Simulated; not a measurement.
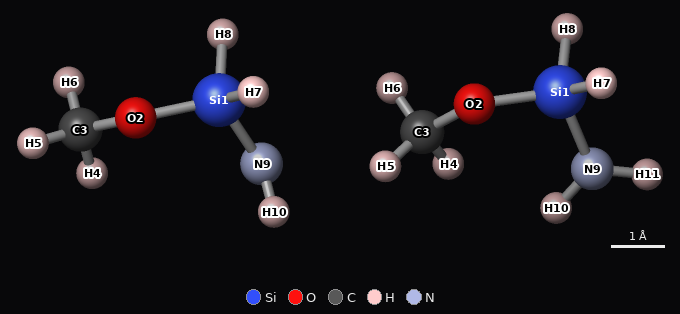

Two geometries of CH₇NOSi, drawn at one scale. One is the start of a relaxation, the other its converged end. The picture is a ball-and-stick view, seen at a tilt.

Method: RHF/def2-SVP. Settings: no spin polarisation; force threshold 0.02 eV/Å; at most 40 steps.

Which of the two is the end point?

Answer. The left one is the relaxed one. The run prepares the start of a later molecular dynamics calculation, from a guessed geometry. The energy falls by 0.620 eV in 17 accepted moves (20 points after the start). Largest force component: 2.7 eV/Å at the start, 0.019 eV/Å at the end. The line search rejected the trial steps at points 11, 13, 14 of the run, counted from 0. The largest move after the best rigid fit is that of H10, 1.30 Å. Largest moves by element: H 1.30 Å, O 0.26 Å, N 0.20 Å, Si 0.16 Å, C 0.06 Å. Near-neighbour distances that change, for instance: Si1–N9 1.819 → 1.714 Å, N9–H10 1.060 → 1.001 Å, O2–C3 1.420 → 1.390 Å, Si1–O2 1.680 → 1.651 Å. Bond angles that change, for instance: H10–N9–H11 120.0° → 112.1°, O2–Si1–N9 109.5° → 114.8°, O2–Si1–H7 109.5° → 104.3°. Among other motions, groups turn about Si1–N9 by about 85°, O2–C3 by about 35°. The run took 49 s on 1 thread of Arm Neoverse V1, with other jobs on the host, peak memory 0.17 GiB.

Limits of the set-up: Hartree-Fock leaves out electron correlation.
